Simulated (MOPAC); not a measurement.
Run report: C$_{3}$H$_{6}$GeS, single-point calculation

C$_{3}$H$_{6}$GeS, multiplicity 3, SMILES C1=[CH][GeH2][S]C1, computed with PM7-HH, ROHF, dispersion built in, COSMO solvent acetonitrile (MOPAC 23.2.5).

The geometry was optimised with PM7-HH.

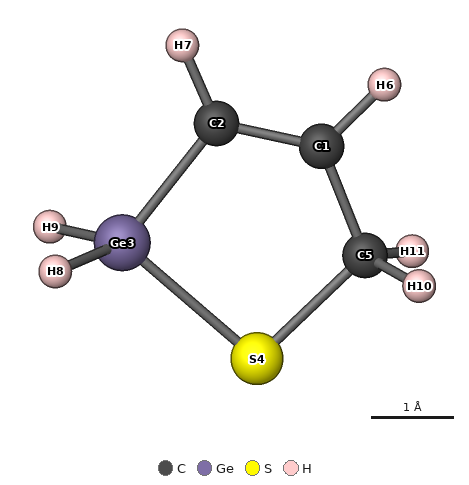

The structure as given in the input (ball-and-stick view, seen at a tilt; atoms are numbered from 1 in the order of the input). Sticks mark near contacts. Bond lengths as drawn: C–C 1.33 to 1.49 Å, C–Ge 1.90 Å, C–H 1.08 to 1.12 Å, C–S 1.86 Å, Ge–H 1.52 Å and Ge–S 2.22 Å.

### Input (mol.mop)
```
PM7-HH OPEN(2,2) EPS=35.7 TRIPLET DISP 1SCF AUX(PRECISION=9) THREADS=1
C3H6GeS

C      0.474260 +1     0.945955 +1    -0.424626 +1
C      0.758440 +1     0.439311 +1     0.770249 +1
Ge    -0.162318 +1    -1.167680 +1     1.197182 +1
S     -1.251742 +1    -1.234025 +1    -0.735842 +1
C     -0.501343 +1     0.341243 +1    -1.372758 +1
H      0.949524 +1     1.864764 +1    -0.795054 +1
H      1.454173 +1     0.854504 +1     1.482698 +1
H      0.787370 +1    -2.341841 +1     1.379358 +1
H     -1.084440 +1    -1.025085 +1     2.397883 +1
H     -0.001866 +1     0.096139 +1    -2.344792 +1
H     -1.345986 +1     1.053989 +1    -1.561098 +1
```

Machine: 1 thread of Arm Neoverse N1, 98 GiB of memory available, shared host.

Run as:
```bash
mopac mol.mop
```

### Log
```
MOPAC v23.2.5
PM7-HH CALCULATION RESULTS

 *  PM7        - The PM7 Hamiltonian to be used
 *  TRIPLET    - SPIN STATE DEFINED AS A TRIPLET
 *  OPEN(M,N)  - THERE ARE 2 ELECTRONS IN 2 LEVELS
 *  EPS=35.7   - USE COSMO IMPLICIT SOLVATION MODEL
 *  1SCF       - DO 1 SCF AND THEN STOP
 *  THREADS=1  - MULTI-THREADING NOT USED
 *  AUX        - OUTPUT AUXILIARY INFORMATION
 *  DISP       - PRINT DISPERSION AND HYDROGEN BOND ENERGIES
PM7-HH OPEN(2,2) EPS=35.7 TRIPLET DISP 1SCF AUX(PRECISION=9) THREADS=1
 C3H6GeS

   ATOM   CHEMICAL          X               Y               Z
  NUMBER   SYMBOL      (ANGSTROMS)     (ANGSTROMS)     (ANGSTROMS)

     1       C          0.47426000  *   0.94595500  *  -0.42462600  *
     2       C          0.75844000  *   0.43931100  *   0.77024900  *
     3      Ge         -0.16231800  *  -1.16768000  *   1.19718200  *
     4       S         -1.25174200  *  -1.23402500  *  -0.73584200  *
     5       C         -0.50134300  *   0.34124300  *  -1.37275800  *
     6       H          0.94952400  *   1.86476400  *  -0.79505400  *
     7       H          1.45417300  *   0.85450400  *   1.48269800  *
     8       H          0.78737000  *  -2.34184100  *   1.37935800  *
     9       H         -1.08444000  *  -1.02508500  *   2.39788300  *
    10       H         -0.00186600  *   0.09613900  *  -2.34479200  *
    11       H         -1.34598600  *   1.05398900  *  -1.56109800  *

          CARTESIAN COORDINATES

    NO.       ATOM           X           Y           Z

     1         C          0.4743      0.9460     -0.4246
     2         C          0.7584      0.4393      0.7702
     3        Ge         -0.1623     -1.1677      1.1972
     4         S         -1.2517     -1.2340     -0.7358
     5         C         -0.5013      0.3412     -1.3728
     6         H          0.9495      1.8648     -0.7951
     7         H          1.4542      0.8545      1.4827
     8         H          0.7874     -2.3418      1.3794
     9         H         -1.0844     -1.0251      2.3979
    10         H         -0.0019      0.0961     -2.3448
    11         H         -1.3460      1.0540     -1.5611

           Empirical Formula: C3 H6 Ge S  =    11 atoms

      MOLECULAR POINT GROUP   :   Cs

 TRIPLET STATE CALCULATION

      THERE ARE   13 DOUBLY FILLED LEVELS

      RHF CALCULATION, NO. OF DOUBLY OCCUPIED LEVELS = 13

                       NO. OF SINGLY OCCUPIED LEVELS =    2

 -------------------------------------------------------------------------------
 PM7-HH OPEN(2,2) EPS=35.7 TRIPLET DISP 1SCF AUX(PRECISION=9) THREADS=1
 C3H6GeS

     1SCF WAS SPECIFIED, SO BFGS WAS NOT USED
     SCF FIELD WAS ACHIEVED

                              PM7-HH CALCULATION

          FINAL HEAT OF FORMATION =         56.38267 KCAL/MOL =     235.90508 KJ/MOL

          TOTAL ENERGY            =     -16428.45030 KCAL/MOL = ELECTRONIC ENERGY + CORE-CORE REPULSION + SOLVATION ENERGY
          ENERGY OF ATOMS         =      16483.54240 KCAL/MOL
                              SUM =         55.09211 KCAL/MOL
          DISPERSION ENERGY       =         -0.43975 KCAL/MOL
          H - H CORRECTION ENERGY =          1.72976 KCAL/MOL
                              SUM =         56.38212 KCAL/MOL = FINAL HEAT OF FORMATION

          VAN DER WAALS AREA      =        134.85 SQUARE ANGSTROMS

          TOTAL ENERGY            =       -712.40503 EV
          ELECTRONIC ENERGY       =       -755.44291 EV
          CORE-CORE REPULSION     =         43.03788 EV

          DIELECTRIC ENERGY       =         -0.26342 EV
          COSMO AREA              =        134.85 SQUARE ANGSTROMS
          COSMO VOLUME            =        131.23 CUBIC ANGSTROMS

          NO. OF FILLED LEVELS    =         13
          AND NO. OF OPEN LEVELS  =          2
          MOLECULAR WEIGHT        =        146.7304         POINT GROUP:  Cs

          MOLECULAR DIMENSIONS (Angstroms)

            Atom       Atom       Distance
            H    10    H     9     4.99220
            S     4    H     7     3.93695
            H     8    H    11     3.86183

          SCF CALCULATIONS        =          2

          WALL-CLOCK TIME         =      0.031 SECONDS
          COMPUTATION TIME        =      0.035 SECONDS

   ATOM   CHEMICAL          X               Y               Z
  NUMBER   SYMBOL      (ANGSTROMS)     (ANGSTROMS)     (ANGSTROMS)

     1       C          0.47426000  *   0.94595500  *  -0.42462600  *
     2       C          0.75844000  *   0.43931100  *   0.77024900  *
     3      Ge         -0.16231800  *  -1.16768000  *   1.19718200  *
     4       S         -1.25174200  *  -1.23402500  *  -0.73584200  *
     5       C         -0.50134300  *   0.34124300  *  -1.37275800  *
     6       H          0.94952400  *   1.86476400  *  -0.79505400  *
     7       H          1.45417300  *   0.85450400  *   1.48269800  *
     8       H          0.78737000  *  -2.34184100  *   1.37935800  *
     9       H         -1.08444000  *  -1.02508500  *   2.39788300  *
    10       H         -0.00186600  *   0.09613900  *  -2.34479200  *
    11       H         -1.34598600  *   1.05398900  *  -1.56109800  *

                             CARTESIAN COORDINATES

   1    C        0.474260000     0.945955000    -0.424626000
   2    C        0.758440000     0.439311000     0.770249000
   3   Ge       -0.162318000    -1.167680000     1.197182000
   4    S       -1.251742000    -1.234025000    -0.735842000
   5    C       -0.501343000     0.341243000    -1.372758000
   6    H        0.949524000     1.864764000    -0.795054000
   7    H        1.454173000     0.854504000     1.482698000
   8    H        0.787370000    -2.341841000     1.379358000
   9    H       -1.084440000    -1.025085000     2.397883000
  10    H       -0.001866000     0.096139000    -2.344792000
  11    H       -1.345986000     1.053989000    -1.561098000

           Empirical Formula: C3 H6 Ge S  =    11 atoms

      MOLECULAR POINT GROUP   :   Cs

                  EIGENVALUES
 -29.20697 -25.24285 -22.43714 -18.31596 -17.06408 -15.98696 -15.31175 -13.76883
 -12.52841 -12.21347 -11.18692 -10.72180 -10.52735  -6.50931  -4.51346  -0.54803
   0.12436   0.29147   0.29645   0.39874   0.51886   0.56699   1.32420   1.42427
   3.72854   4.46310   4.97476   5.39861   5.65909   5.74401   6.32601

              NET ATOMIC CHARGES AND DIPOLE CONTRIBUTIONS

  ATOM NO.   TYPE          CHARGE      No. of ELECS.   s-Pop       p-Pop       d-Pop
    1          C          -0.096953        4.0970     1.09014     3.00682
    2          C          -0.380713        4.3807     1.10446     3.27625
    3         Ge          -0.403859        4.4039     0.91927     3.48459
    4          S           0.157774        5.8422     1.92332     3.82136     0.09754
    5          C          -0.295090        4.2951     1.09507     3.20002
    6          H           0.174645        0.8254     0.82536
    7          H           0.176640        0.8234     0.82336
    8          H           0.116285        0.8837     0.88372
    9          H           0.117798        0.8822     0.88220
   10          H           0.216173        0.7838     0.78383
   11          H           0.217300        0.7827     0.78270
 DIPOLE           X         Y         Z       TOTAL
 POINT-CHG.    -1.081     1.204    -3.491     3.848
 HYBRID         0.633     0.594     0.375     0.946
 SUM           -0.449     1.798    -3.115     3.625

          ATOMIC ORBITAL ELECTRON POPULATIONS

     Atom    s        px        py        pz      x^2-y^2     xz        z^2       yz        xy
    1  C   1.09014   0.97390   1.04919   0.98373
    2  C   1.10446   1.10279   1.11390   1.05956
    3 Ge   0.91927   1.19621   1.04990   1.23848
    4  S   1.92332   1.27618   1.11266   1.43251   0.01189   0.02599   0.02856   0.01582   0.01528
    5  C   1.09507   1.09444   0.99322   1.11237
    6  H   0.82536
    7  H   0.82336
    8  H   0.88372
    9  H   0.88220
   10  H   0.78383
   11  H   0.78270

 *                    *
 * JOB ENDED NORMALLY *
 *                    *

 TOTAL JOB TIME:             0.04 SECONDS

 == MOPAC DONE ==
```

### Results in brief

| quantity | value |
| --- | --- |
| outcome | converged |
| total energy | −26.180402 hartree |
| dispersion energy | −0.000701 hartree |
| heat of formation | 56.38 kcal/mol |
| basis functions | 31 |
| dipole moment | 3.62 D |
| peak memory | 0.11 GiB |

MOPAC's energies along a path are heats of formation.
